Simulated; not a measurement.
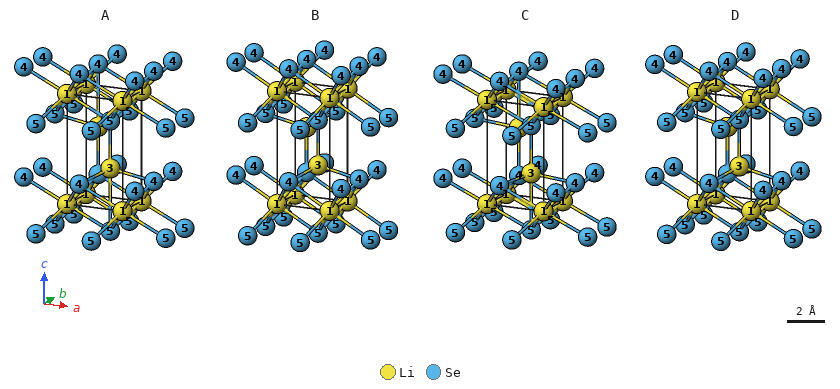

4 geometries from one relaxation of a crystal of Li₃Se₂ (built on the A-type sesquioxide_164 type) (coarse preliminary run), in shuffled order. A ball-and-stick model of the cell of the calculation, seen slightly off an axis.

Case: anti-A-type sesquioxide type (P-3m1, No. 164).

All numbers below come from DFT PBE, scalar-relativistic, plane waves, PAW. Settings: plane-wave cutoff 420 eV; k-point mesh 6 × 6 × 4; occupations gaussian; smearing width 0.1 eV; no spin polarisation; cell and atoms relaxed; force threshold 0.04 eV/Å; at most 70 steps.

### Put them in the order of the run, from the start to the converged end.

B, D, A, C. They are steps 0, 1, 2, 6, at +37.2 meV per atom, +12.0 meV per atom, +5.4 meV per atom relative to the last. The largest moves relative to the cell, 0.26 Å, are those of Li atoms. Largest moves by element: Li 0.26 Å, Se 0.07 Å. The drawn cell changes as follows: a = b 4.006 → 4.310 Å (+7.6 %), c 6.233 → 5.754 Å (−7.7 %); the volume changes by +6.9 %. Among the contacts that change: Li–Se 3.740 → 3.117 Å, Li–Se 2.493 → 2.638 Å, Li–Se 2.412 → 2.527 Å, Li–Se 2.772 → 2.826 Å. Among the angles between lasting bonds that change: Se–Li–Se 92.6° → 99.4°, Se–Li–Se 87.4° → 80.6°, Se–Li–Se 106.5° → 100.0°. The space group stays P-3m1 (No. 164). Over 5 accepted moves (6 points after the start) the energy falls by 37.2 meV per atom. The largest force component goes from 0.44 to 0.0094 eV/Å. The pressure goes from 3.64 to 0.06 GPa. At 1 point the geometry stayed and the basis and grid were re-selected for the new cell (energy shift of less than 0.05 meV per atom at most each time). The run took 25 s on 1 thread of Intel(R) Xeon(R) Platinum 8488C (Sapphire Rapids), on a shared host, peak memory 0.4 GiB.
